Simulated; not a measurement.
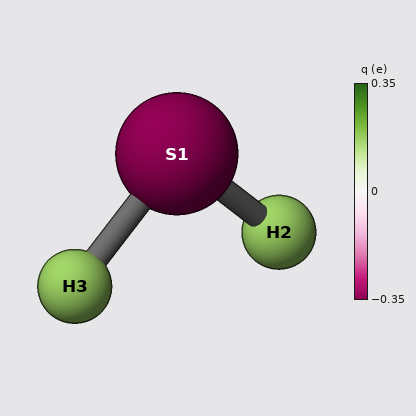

Atoms are coloured by their Mulliken charges. The computed structure is the end point of a PBE0-D4/def2-TZVP optimisation. No frequency run is at hand to confirm it as a minimum. Method: RKS PBE0-D4/def2-TZVP.

Give the Mulliken charges atom by atom.

```
atom  value (e)
  S1      −0.35
  H2       0.17
  H3       0.17
```

Mulliken values depend strongly on the basis set and can even reverse the polarity of a bond.

Cost: the PBE0-D4/def2-TZVP relaxation behind this (3 atoms in its input) took 0.7 s of wall time on 4 threads of Arm Neoverse V1. The host was shared, and the program was a development build.
